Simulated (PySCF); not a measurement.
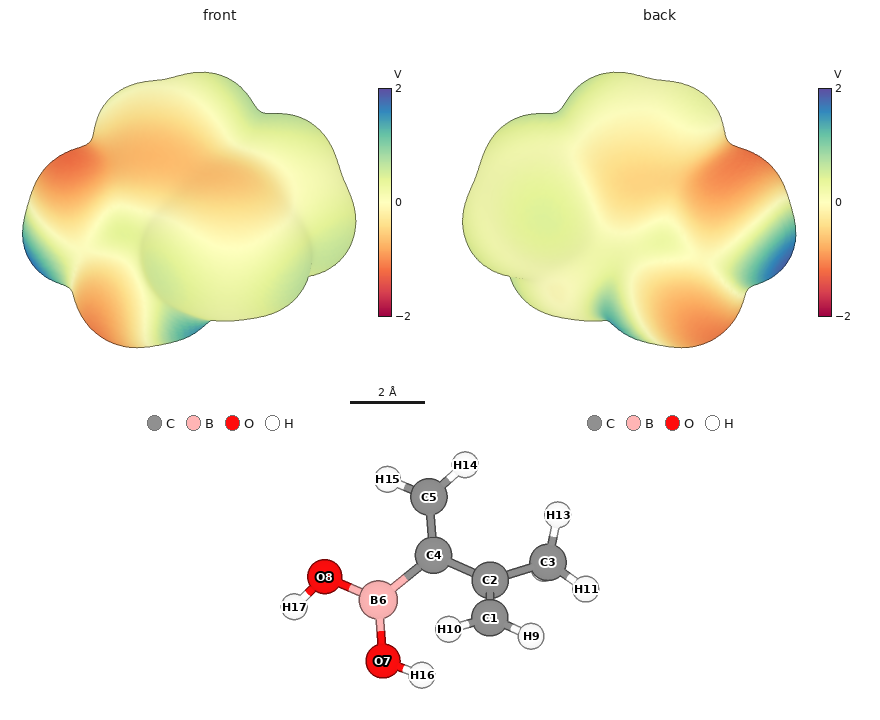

Figure. C5H9BO2 (SMILES C=C(C)C(=C)B(O)O). The molecular electrostatic potential painted on the density surface at 0.001 e/bohr³, seen from the front and from behind; the colour scale runs from red (negative) to blue (positive). The bare structure is drawn below in the same view.

Geometry: GFN2-xTB.

Computed with PBE0/pcSseg-1, SCF density, gas phase, non-relativistic in PySCF 2.14.0.

Input file:

```
{"job": {"kind": "nmr", "xc": "PBE0", "basis": "pcSseg-1"}, "charge": 0, "multiplicity": 1}
C     -0.927434    -1.589177    -0.403027
C      0.138003    -0.793074    -0.421554
C      1.248170    -0.989558    -1.411579
C      0.269777     0.340505     0.518433
C      1.418414     0.581709     1.151442
B     -0.981065     1.298731     0.726485
O     -2.110194     1.216948    -0.028640
O     -0.911800     2.262533     1.669145
H     -1.029200    -2.414458    -1.088557
H     -1.707945    -1.480123     0.331600
H      0.974248    -1.730856    -2.158396
H      1.484481    -0.048988    -1.906335
H      2.148228    -1.330588    -0.902703
H      2.292580    -0.041273     1.042809
H      1.499617     1.412947     1.830026
H     -2.114185     0.509607    -0.675227
H     -1.698694     2.807142     1.716169
```

Command:

```sh
OMP_NUM_THREADS=1 python probes_run.py task.json out
```

Question: Describe the electrostatic potential map.

Answer: The most negative region (about −1.2 V, or −28 kcal/mol for a unit charge) lies over O8, the most positive (about +1.7 V, or +39 kcal/mol for a unit charge) over H17. O8 is a likely acceptor of a hydrogen bond.

Question: How polar is the molecule by this calculation?

Answer: Its dipole moment is 1.17 D.

The PBE0/pcSseg-1 NMR shielding run behind this (17 atoms in its input) needed 89 s of wall time on one thread of Intel Xeon at 2.5 GHz, with a peak memory of 0.83 GiB. The host was shared with other jobs.
